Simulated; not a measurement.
# Stretching a chain: linear Zr chain

Runs of a linear Zr chain, by PBE; each point is a run of its own.

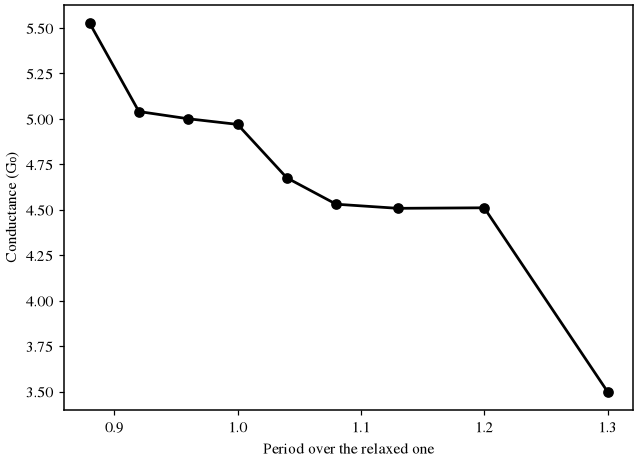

At the relaxed period the conductance is 4.97 G₀; squeezed to 0.88 of it the chain has 5.53 and drawn out to 1.30 it has 3.50. The sizes of the chain's magnetic moments add up to 0.4 μB a cell at 0.88 and 2.9 at 1.3. They change most between 1.2 and 1.3, from 1.1 to 2.9 μB, where the conductance goes from 4.51 to 3.50 G₀; runs started from other moments may change elsewhere. The atoms stay evenly spaced along the axis here, where a real chain might bend, pair up or break. The values count the open channels of a perfect chain, without contacts. Thermal smearing or an odd number of channels over both spins keeps some of them from being whole numbers.

| Period over the relaxed one | Conductance (G₀) |
| --- | --- |
| 0.88 | 5.53 |
| 0.92 | 5.04 |
| 0.96 | 5.00 |
| 1 | 4.97 |
| 1.04 | 4.68 |
| 1.08 | 4.53 |
| 1.13 | 4.51 |
| 1.2 | 4.51 |
| 1.3 | 3.50 |

Unless a measurement is named, the values are calculated.

Wall times in the study that this comes from, which may hold more runs than are used here (SCF and transmission, PBE, spin-polarised, Zr, 1 atom, cutoff 420 eV), all on 4 threads of Arm Neoverse V2, shared host:

| k-mesh | wall time |
| --- | --- |
| 1×1×36 | 26 s |
| 1×1×35 | 20 s |
| 1×1×33 | 19 s |
| 1×1×32 | 25 s |
| 1×1×31 | 26 s |
| 1×1×30 | 28 s |
| 1×1×28 | 16 s |
| 1×1×27 | 19 s |
| 1×1×25 | 26 s |
